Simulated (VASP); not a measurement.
## Geometry relaxation of WC (part 1 of 8)

System: WC (P1, 24 atoms in the cell).
Method: Kohn-Sham DFT of a periodic cell, PBE, VASP PAW PBE potentials, recommended (VASP 6.6.1).

The structure was built on a prototype by a generator; it need not be a known phase. The run did not end well. It belongs to a series of runs on one base structure; here: 1 C and 1 W atoms exchanged at random in the cell repeated 12 times.

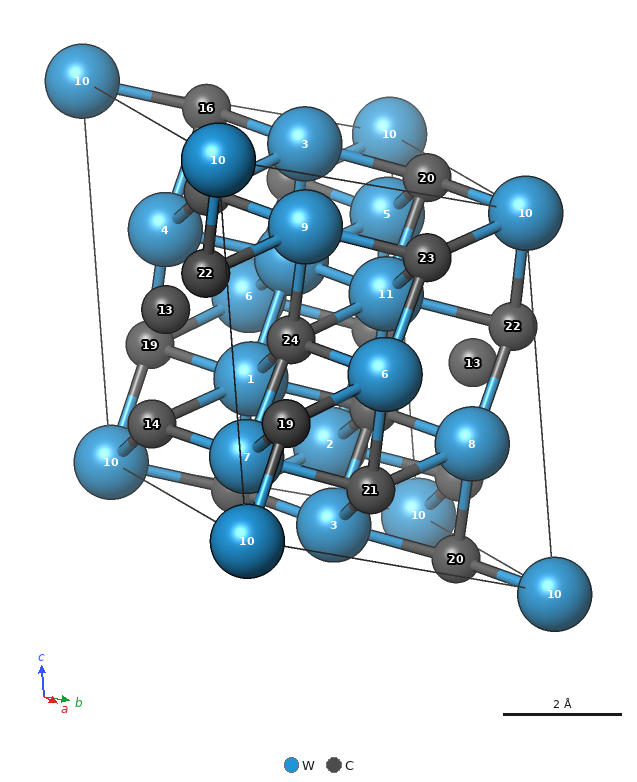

Figure 1. The starting structure (ball-and-stick view of the cell of the calculation, seen slightly off an axis; atoms are numbered from 1 in the order of the input). An atom can appear more than once, as a periodic image.

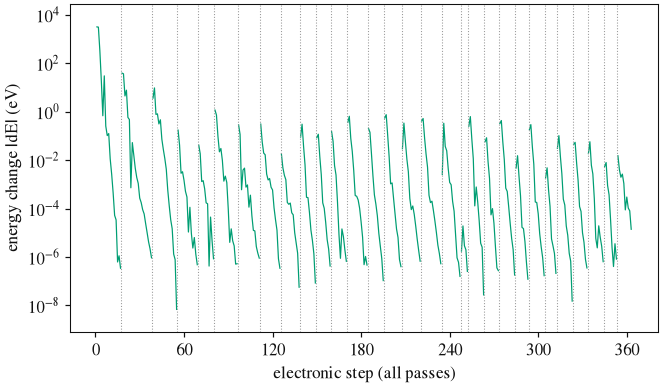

Figure 2. Convergence of the self-consistent field: energy change |dE| against the electronic step. Each stretch between dotted lines is the SCF of one geometry step of a relaxation. The 30 ionic steps take 5 to 21 electronic steps each. The density is held fixed in the first few steps, and dE rises again when its update begins.

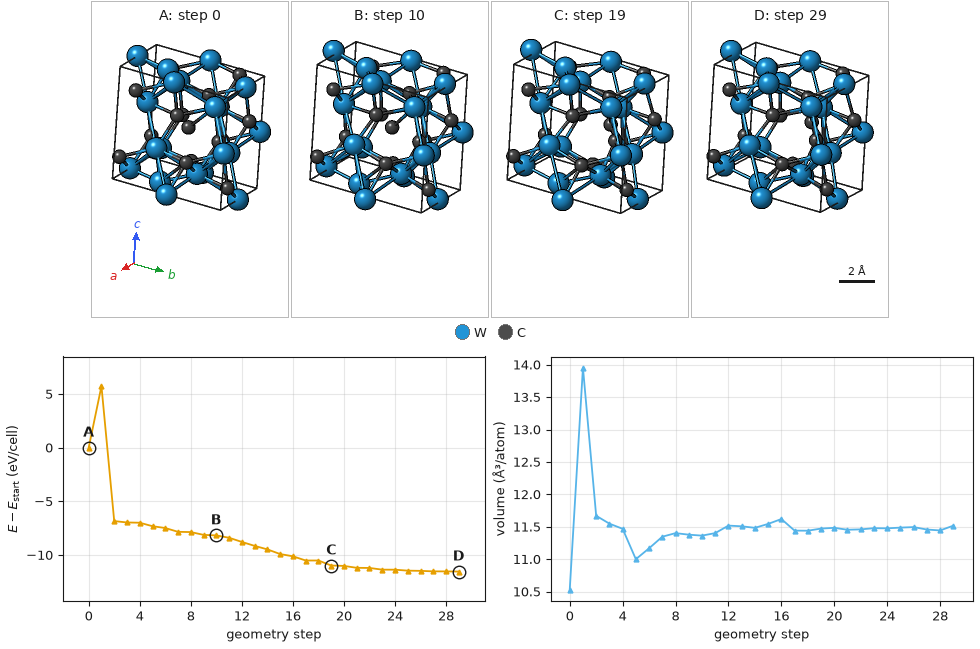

Figure 3. Frames of the relaxation (ball-and-stick view of the conventional cell (origin shifted), seen slightly off an axis) above the curves, on which the letters mark them (steps are counted from 0).

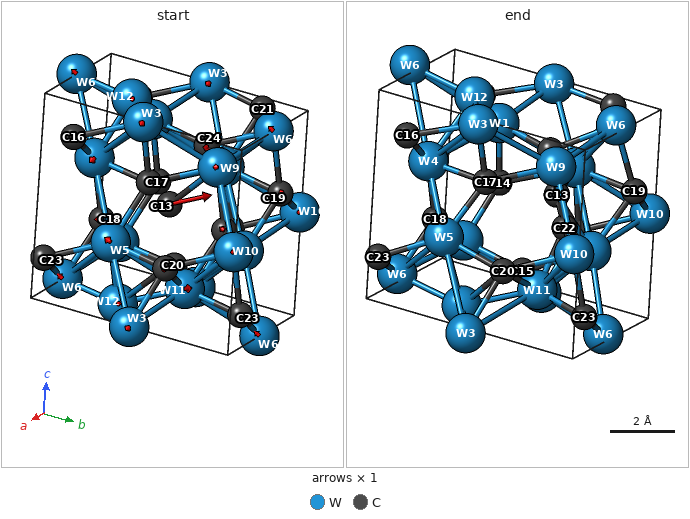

Figure 4. Before (left) and after (right) the relaxation, at one scale (ball-and-stick view of the conventional cell (origin shifted), seen slightly off an axis). The red arrows give the displacements (without the part carried along by the change of the cell), at true length. The run was cut off at its time limit before the relaxation converged, so the last structure is only a point on the way. Over 29 geometry steps the energy falls by 11.537 eV per cell of the calculation. Largest force component: 8.9 eV/Å at the start, 0.18 eV/Å at the end. C13 moves most relative to the cell: 1.40 Å. Largest moves by element: C 1.40 Å, W 0.31 Å. The drawn cell changes as follows: a 6.500 → 6.823 Å (+5.0 %), b 6.500 → 6.803 Å (+4.7 %), c 6.500 → 6.627 Å (+2.0 %), α 102.3° → 102.8°, β 102.3° → 102.1°, γ 102.3° → 105.8°; the volume changes by +9.4 %. Among the contacts that change: C13–C24 2.209 → 1.422 Å, C13–C22 2.211 → 1.430 Å, W5–W11 2.908 → 3.633 Å, W3–W11 2.911 → 3.583 Å. New bonds form: C13–C22 (2.21 → 1.43 Å), C13–C24 (2.21 → 1.42 Å). Among the angles that change: W4–C22–W11 137.0° → 119.0°, W6–C24–W11 84.7° → 70.0°, W3–C21–W6 134.6° → 120.8°. The space group stays P1 (No. 1). (Atoms are counted from 1 in the order of the input.)

The input and output of the run follow.

INCAR
```
PREC = Accurate
ENCUT = 600
EDIFF = 1E-6
ISMEAR = 0
SIGMA = 0.1
LREAL = Auto
LASPH = True
NELM = 100
ALGO = Fast
ISIF = 3
LWAVE = False
LCHARG = False
GGA = PE
IBRION = 2
NSW = 70
EDIFFG = -0.04
ISYM = 0
```

KPOINTS
```
Automatic mesh
0
Gamma
  2 2 2
  0.5 0.5 0.5
```

POSCAR
```
WC
1.0
   -2.9216789052     -5.0604963073     -2.8470525967
   -2.9216789052      5.0604963073     -2.8470525967
    5.8433578105      0.0000000000     -2.8470525967
W C
12 12
Direct
    0.3391615654      0.3377876188      0.3321928149
    0.1634226017      0.6582171062      0.1689021548
    0.5068040402      0.5023201658      0.0064331604
    0.1684652704      0.1661927211      0.6648381592
    0.3302998486      0.8323160286      0.8310757364
    0.9995483058      0.4976929990      0.5028351732
    0.6627439773      0.1651675303      0.1715776429
    0.8387095334      0.8366763279      0.3347255637
    0.8393396652      0.3407992067      0.8350692062
    0.9980218326      0.0025750627      0.9960054979
    0.6632807544      0.6658265269      0.6682849272
    0.3355822505      0.5031075192      0.6703103468
    0.5059154236      0.0024075055      0.5019314101
    0.3356096417      0.0015210204      0.1663915270
    0.4974997877      0.6675177923      0.3324418859
    0.1648833808      0.3338895415      0.0055583324
    0.5013549123      0.1736820384      0.8349384902
    0.1718950300      0.8344746274      0.4963631827
    0.9989759297      0.1594872049      0.3267191216
    0.6637283231      0.8297263010      0.9958690291
    0.8301552954      0.4944227704      0.1647652758
    0.8399555503      0.0001122599      0.6659889992
    0.0012769117      0.6649082697      0.8329038044
    0.6724018444      0.3367235270      0.5038909735
```

Launch command:
```bash
cat potpaw_PBE.64/W_sv/POTCAR potpaw_PBE.64/C/POTCAR > POTCAR
mpirun -np 1 vasp_std > vasp.out
```

OSZICAR
```
N       E                     dE             d eps       ncg     rms          rms(c)
DAV:   1     0.318065970724E+04    0.31807E+04   -0.12704E+05  1032   0.213E+03
DAV:   2     0.732313674860E+02   -0.31074E+04   -0.30183E+04  1032   0.665E+02
DAV:   3    -0.252809980448E+03   -0.32604E+03   -0.30835E+03  1212   0.187E+02
DAV:   4    -0.271561514461E+03   -0.18752E+02   -0.18225E+02  1208   0.388E+01
DAV:   5    -0.272243043601E+03   -0.68153E+00   -0.67663E+00  1248   0.688E+00    0.115E+02
RMM:   6    -0.241998189209E+03    0.30245E+02   -0.17632E+02  1317   0.280E+01    0.484E+01
RMM:   7    -0.241741505712E+03    0.25668E+00   -0.21210E+01  1236   0.108E+01    0.210E+01
RMM:   8    -0.241638169201E+03    0.10334E+00   -0.60369E+00  1312   0.530E+00    0.536E+00
RMM:   9    -0.241513073005E+03    0.12510E+00   -0.12146E+00  1224   0.256E+00    0.102E+00
RMM:  10    -0.241524456999E+03   -0.11384E-01   -0.29222E-01  1310   0.120E+00    0.504E-01
RMM:  11    -0.241527091799E+03   -0.26348E-02   -0.46582E-02  1336   0.507E-01    0.296E-01
RMM:  12    -0.241527534591E+03   -0.44279E-03   -0.84619E-03  1277   0.247E-01    0.115E-01
RMM:  13    -0.241527587270E+03   -0.52679E-04   -0.19153E-03  1311   0.123E-01    0.474E-02
RMM:  14    -0.241527621428E+03   -0.34159E-04   -0.54860E-04  1400   0.598E-02    0.259E-02
RMM:  15    -0.241527620802E+03    0.62584E-06   -0.86648E-05  1269   0.275E-02    0.118E-02
RMM:  16    -0.241527619675E+03    0.11275E-05   -0.31775E-05  1261   0.153E-02    0.374E-03
RMM:  17    -0.241527619331E+03    0.34432E-06   -0.63674E-06   790   0.728E-03
   1 F= -.24152762E+03 E0= -.24150859E+03  d E =-.241528E+03
       N       E                     dE             d eps       ncg     rms          rms(c)
DAV:   1    -0.202183293344E+03    0.39344E+02   -0.84785E+03  1252   0.564E+02    0.783E+01
RMM:   2    -0.239005910710E+03   -0.36823E+02   -0.20526E+03  1328   0.149E+02    0.505E+01
RMM:   3    -0.243484467045E+03   -0.44786E+01   -0.40830E+02  1373   0.591E+01    0.302E+01
RMM:   4    -0.235721092994E+03    0.77634E+01   -0.73303E+01  1277   0.247E+01    0.162E+01
RMM:   5    -0.236303292855E+03   -0.58220E+00   -0.31020E+01  1381   0.145E+01    0.800E+00
RMM:   6    -0.235826208073E+03    0.47708E+00   -0.93428E+00  1327   0.793E+00    0.374E+00
RMM:   7    -0.235826932512E+03   -0.72444E-03   -0.36604E+00  1437   0.437E+00    0.288E+00
RMM:   8    -0.235773825335E+03    0.53107E-01   -0.73147E-01  1263   0.227E+00    0.160E+00
RMM:   9    -0.235789636711E+03   -0.15811E-01   -0.44957E-01  1347   0.154E+00    0.995E-01
RMM:  10    -0.235794219170E+03   -0.45825E-02   -0.11141E-01  1408   0.822E-01    0.426E-01
RMM:  11    -0.235796137345E+03   -0.19182E-02   -0.53366E-02  1417   0.448E-01    0.208E-01
RMM:  12    -0.235797233665E+03   -0.10963E-02   -0.14538E-02  1464   0.197E-01    0.122E-01
RMM:  13    -0.235797504751E+03   -0.27109E-03   -0.56972E-03  1409   0.981E-02    0.600E-02
RMM:  14    -0.235797681778E+03   -0.17703E-03   -0.22215E-03  1422   0.484E-02    0.305E-02
RMM:  15    -0.235797772179E+03   -0.90402E-04   -0.95345E-04  1435   0.281E-02    0.184E-02
RMM:  16    -0.235797832571E+03   -0.60391E-04   -0.51689E-04  1303   0.162E-02    0.756E-03
RMM:  17    -0.235797856998E+03   -0.24427E-04   -0.22120E-04  1104   0.967E-03    0.373E-03
RMM:  18    -0.235797867308E+03   -0.10310E-04   -0.10181E-04   743   0.558E-03    0.233E-03
RMM:  19    -0.235797871564E+03   -0.42557E-05   -0.42770E-05   713   0.386E-03    0.121E-03
RMM:  20    -0.235797873748E+03   -0.21846E-05   -0.21951E-05   678   0.241E-03    0.695E-04
RMM:  21    -0.235797874676E+03   -0.92784E-06   -0.92444E-06   630   0.160E-03
   2 F= -.23579787E+03 E0= -.23576557E+03  d E =0.572974E+01
       N       E                     dE             d eps       ncg     rms          rms(c)
DAV:   1    -0.239430490699E+03   -0.36326E+01   -0.31866E+03  1204   0.293E+02    0.781E+01
RMM:   2    -0.249047559619E+03   -0.96171E+01   -0.63941E+02  1252   0.917E+01    0.320E+01
RMM:   3    -0.248271525267E+03    0.77603E+00   -0.12154E+02  1180   0.357E+01    0.176E+01
RMM:   4    -0.249086762758E+03   -0.81524E+00   -0.29000E+01  1367   0.160E+01    0.134E+01
RMM:   5    -0.248773825262E+03    0.31294E+00   -0.99454E+00  1253   0.914E+00    0.419E+00
RMM:   6    -0.248309273302E+03    0.46455E+00   -0.23093E+00  1107   0.557E+00    0.383E+00
RMM:   7    -0.248382307418E+03   -0.73034E-01   -0.13364E+00  1234   0.325E+00    0.423E+00
RMM:   8    -0.248354591693E+03    0.27716E-01   -0.27499E-01  1214   0.181E+00    0.677E-01
RMM:   9    -0.248366376758E+03   -0.11785E-01   -0.16862E-01  1349   0.113E+00    0.524E-01
RMM:  10    -0.248362153375E+03    0.42234E-02   -0.26887E-02  1201   0.513E-01    0.234E-01
RMM:  11    -0.248362734616E+03   -0.58124E-03   -0.10223E-02  1371   0.258E-01    0.116E-01
RMM:  12    -0.248362865291E+03   -0.13067E-03   -0.25035E-03  1438   0.125E-01    0.781E-02
RMM:  13    -0.248362830533E+03    0.34758E-04   -0.45978E-04  1230   0.644E-02    0.221E-02
RMM:  14    -0.248362845337E+03   -0.14804E-04   -0.16263E-04  1396   0.361E-02    0.146E-02
RMM:  15    -0.248362846663E+03   -0.13262E-05   -0.30243E-05  1256   0.162E-02    0.950E-03
RMM:  16    -0.248362845884E+03    0.77854E-06   -0.10711E-05  1138   0.799E-03    0.330E-03
RMM:  17    -0.248362845878E+03    0.68903E-08   -0.29065E-06   684   0.394E-03
   3 F= -.24836285E+03 E0= -.24833291E+03  d E =-.683523E+01
       N       E                     dE             d eps       ncg     rms          rms(c)
DAV:   1    -0.248536804438E+03   -0.17396E+00   -0.10796E+01  1240   0.206E+01    0.504E+00
RMM:   2    -0.248495231928E+03    0.41573E-01   -0.17424E+00  1225   0.512E+00    0.221E+00
RMM:   3    -0.248492353074E+03    0.28789E-02   -0.34870E-01  1118   0.199E+00    0.861E-01
RMM:   4    -0.248495685480E+03   -0.33324E-02   -0.90130E-02  1387   0.832E-01    0.794E-01
RMM:   5    -0.248494195519E+03    0.14900E-02   -0.22929E-02  1229   0.432E-01    0.258E-01
RMM:   6    -0.248493679120E+03    0.51640E-03   -0.84659E-03  1238   0.295E-01    0.144E-01
RMM:   7    -0.248493378852E+03    0.30027E-03   -0.56758E-03  1213   0.211E-01    0.287E-01
RMM:   8    -0.248493389625E+03   -0.10774E-04   -0.95332E-04  1325   0.101E-01    0.134E-01
RMM:   9    -0.248493276524E+03    0.11310E-03   -0.98695E-04  1338   0.772E-02    0.169E-02
RMM:  10    -0.248493285958E+03   -0.94335E-05   -0.13867E-04  1384   0.354E-02    0.183E-02
RMM:  11    -0.248493283605E+03    0.23526E-05   -0.13618E-05  1148   0.103E-02    0.178E-02
RMM:  12    -0.248493277218E+03    0.63874E-05   -0.30807E-05  1131   0.107E-02    0.350E-03
RMM:  13    -0.248493278535E+03   -0.13172E-05   -0.12713E-05  1037   0.653E-03    0.554E-03
RMM:  14    -0.248493278051E+03    0.48350E-06   -0.77010E-07   596   0.234E-03
   4 F= -.24849328E+03 E0= -.24846595E+03  d E =-.696566E+01
       N       E                     dE             d eps       ncg     rms          rms(c)
DAV:   1    -0.248535146820E+03   -0.41868E-01   -0.46538E+00  1192   0.136E+01    0.338E+00
RMM:   2    -0.248516862359E+03    0.18284E-01   -0.75004E-01  1225   0.337E+00    0.150E+00
RMM:   3    -0.248515549382E+03    0.13130E-02   -0.15028E-01  1118   0.131E+00    0.570E-01
RMM:   4    -0.248516970266E+03   -0.14209E-02   -0.38411E-02  1389   0.545E-01    0.517E-01
RMM:   5    -0.248516313241E+03    0.65702E-03   -0.97070E-03  1224   0.279E-01    0.173E-01
RMM:   6    -0.248516140364E+03    0.17288E-03   -0.36853E-03  1257   0.190E-01    0.966E-02
RMM:   7    -0.248515981856E+03    0.15851E-03   -0.26896E-03  1228   0.142E-01    0.189E-01
RMM:   8    -0.248515982279E+03   -0.42368E-06   -0.41277E-04  1280   0.677E-02    0.810E-02
RMM:   9    -0.248515937555E+03    0.44724E-04   -0.37725E-04  1313   0.487E-02    0.946E-03
RMM:  10    -0.248515942445E+03   -0.48901E-05   -0.60065E-05  1351   0.227E-02    0.112E-02
RMM:  11    -0.248515941598E+03    0.84701E-06   -0.56069E-06   990   0.754E-03
   5 F= -.24851594E+03 E0= -.24848995E+03  d E =-.698832E+01
       N       E                     dE             d eps       ncg     rms          rms(c)
DAV:   1    -0.249686901902E+03   -0.11710E+01   -0.20586E+02  1032   0.859E+01    0.221E+01
RMM:   2    -0.248960340535E+03    0.72656E+00   -0.27037E+01  1226   0.209E+01    0.976E+00
RMM:   3    -0.248863950296E+03    0.96390E-01   -0.59611E+00  1128   0.831E+00    0.375E+00
RMM:   4    -0.248886087485E+03   -0.22137E-01   -0.13632E+00  1346   0.353E+00    0.312E+00
RMM:   5    -0.248855745026E+03    0.30342E-01   -0.36357E-01  1241   0.185E+00    0.101E+00
RMM:   6    -0.248845958526E+03    0.97865E-02   -0.13220E-01  1211   0.121E+00    0.588E-01
RMM:   7    -0.248844599158E+03    0.13594E-02   -0.90121E-02  1229   0.830E-01    0.117E+00
RMM:   8    -0.248842407818E+03    0.21913E-02   -0.12846E-02  1217   0.420E-01    0.410E-01
RMM:   9    -0.248841219377E+03    0.11884E-02   -0.12341E-02  1275   0.294E-01    0.542E-02
RMM:  10    -0.248841313148E+03   -0.93771E-04   -0.17104E-03  1330   0.126E-01    0.473E-02
RMM:  11    -0.248841309110E+03    0.40376E-05   -0.23000E-04  1332   0.521E-02    0.383E-02
RMM:  12    -0.248841294533E+03    0.14577E-04   -0.17895E-04  1248   0.329E-02    0.962E-03
RMM:  13    -0.248841299198E+03   -0.46650E-05   -0.44843E-05  1338   0.184E-02    0.133E-02
RMM:  14    -0.248841296305E+03    0.28930E-05   -0.49505E-06  1017   0.753E-03    0.882E-03
RMM:  15    -0.248841295794E+03    0.51102E-06   -0.21339E-05  1220   0.850E-03    0.538E-03
RMM:  16    -0.248841295265E+03    0.52921E-06   -0.17915E-06   633   0.348E-03
   6 F= -.24884130E+03 E0= -.24881453E+03  d E =-.325354E+00
       N       E                     dE             d eps       ncg     rms          rms(c)
DAV:   1    -0.249127939141E+03   -0.28664E+00   -0.27355E+01  1052   0.320E+01    0.813E+00
RMM:   2    -0.249012835290E+03    0.11510E+00   -0.38055E+00  1219   0.783E+00    0.350E+00
RMM:   3    -0.249012234758E+03    0.60053E-03   -0.80879E-01  1123   0.308E+00    0.118E+00
RMM:   4    -0.249016147659E+03   -0.39129E-02   -0.19573E-01  1380   0.128E+00    0.111E+00
RMM:   5    -0.249011463280E+03    0.46844E-02   -0.51653E-02  1224   0.663E-01    0.384E-01
RMM:   6    -0.249010693954E+03    0.76933E-03   -0.19906E-02  1291   0.430E-01    0.219E-01
RMM:   7    -0.249009745039E+03    0.94891E-03   -0.12656E-02  1265   0.303E-01    0.366E-01
RMM:   8    -0.249009859719E+03   -0.11468E-03   -0.24181E-03  1345   0.152E-01    0.183E-01
RMM:   9    -0.249009501486E+03    0.35823E-03   -0.14565E-03  1313   0.977E-02    0.330E-02
RMM:  10    -0.249009551651E+03   -0.50165E-04   -0.56741E-04  1389   0.519E-02    0.327E-02
RMM:  11    -0.249009539066E+03    0.12585E-04   -0.34503E-05  1192   0.193E-02    0.261E-02
RMM:  12    -0.249009527016E+03    0.12050E-04   -0.52321E-05  1070   0.139E-02    0.900E-03
RMM:  13    -0.249009529722E+03   -0.27060E-05   -0.42618E-05  1121   0.108E-02    0.985E-03
RMM:  14    -0.249009528263E+03    0.14591E-05   -0.23749E-06   768   0.412E-03    0.667E-03
RMM:  15    -0.249009527360E+03    0.90315E-06   -0.37535E-06   893   0.350E-03
   7 F= -.24900953E+03 E0= -.24898330E+03  d E =-.493586E+00
       N       E                     dE             d eps       ncg     rms          rms(c)
DAV:   1    -0.249317529687E+03   -0.30800E+00   -0.82639E+01  1033   0.479E+01    0.781E+00
RMM:   2    -0.249373477417E+03   -0.55948E-01   -0.72019E+00  1218   0.109E+01    0.328E+00
RMM:   3    -0.249353951749E+03    0.19526E-01   -0.12772E+00  1116   0.397E+00    0.140E+00
RMM:   4    -0.249370681817E+03   -0.16730E-01   -0.36786E-01  1410   0.169E+00    0.139E+00
RMM:   5    -0.249368015286E+03    0.26665E-02   -0.71571E-02  1230   0.781E-01    0.439E-01
RMM:   6    -0.249366490458E+03    0.15248E-02   -0.32303E-02  1242   0.536E-01    0.256E-01
```

Time and hardware: the PBE cell relaxation behind this (24 atoms in its input) was stopped at its time limit after 82 min of wall time on one MPI rank of AMD EPYC 9R45 (Zen 5). The host was shared, so the time is rough.
